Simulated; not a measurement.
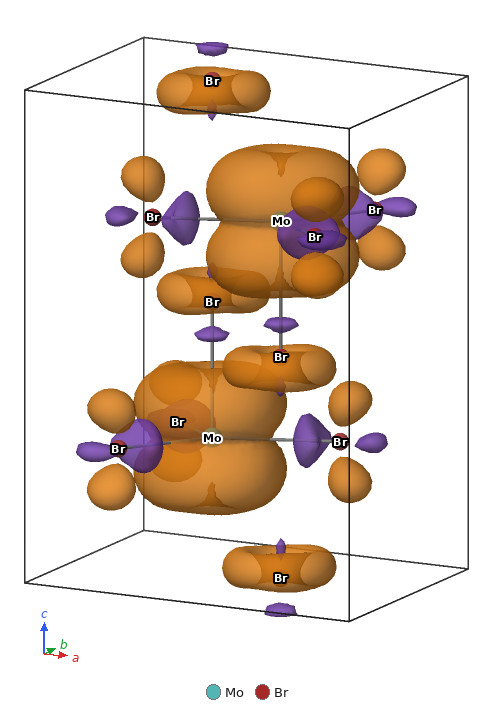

*MoBr5. Isosurfaces of the magnetisation density (up minus down) at +0.008 (orange) and −0.008 e/Å³ (purple), seen slightly off an axis. Sticks mark near contacts.*

Space group P6₃/mmc; a generated structure, not necessarily the stable one; spin-polarised.

Computed with an electronic-structure code, DFT PBE, scalar-relativistic, plane waves, PAW.

The density is the valence pseudo-density of a PAW calculation; it isn't the true density close to the nuclei.

```yaml
crystal:
  lattice:
    - [8.30493, 0.00000, 0.00000]
    - [-4.15247, 7.19228, 0.00000]
    - [0.00000, 0.00000, 8.97728]
  atoms:
    - { symbol: Mo, position: [0.33333, 0.66667, 0.25000] }
    - { symbol: Mo, position: [0.66667, 0.33333, 0.75000] }
    - { symbol: Br, position: [0.66661, 0.83331, 0.25000] }
    - { symbol: Br, position: [0.16669, 0.33339, 0.25000] }
    - { symbol: Br, position: [0.16669, 0.83331, 0.25000] }
    - { symbol: Br, position: [0.33333, 0.66667, 0.97424] }
    - { symbol: Br, position: [0.33333, 0.66667, 0.52576] }
    - { symbol: Br, position: [0.83331, 0.66661, 0.75000] }
    - { symbol: Br, position: [0.33339, 0.16669, 0.75000] }
    - { symbol: Br, position: [0.83331, 0.16669, 0.75000] }
    - { symbol: Br, position: [0.66667, 0.33333, 0.47424] }
    - { symbol: Br, position: [0.66667, 0.33333, 0.02576] }
```

Question: Describe the spin distribution.

Answer: The largest spin moments sit on Mo: +0.7 μB (×2) in one cell of 12 atoms: parallel main moments (a ferromagnetic arrangement) in this solution. The cell of the calculation (12 atoms) carries 2.0 μB of net spin moment.

Run time: the PBE cell relaxation behind this (12 atoms in its input) took 7.4 min (wall time) on one thread of Intel Xeon 6975P-C (Granite Rapids), with a peak memory of 1.4 GiB. Command: `dft run input.yaml --threads 1 --pin off --max-ram 2560MiB --backend cpu --events-out ev --progress --plain --runs-dir out`. The host was shared, and the program was a development build.
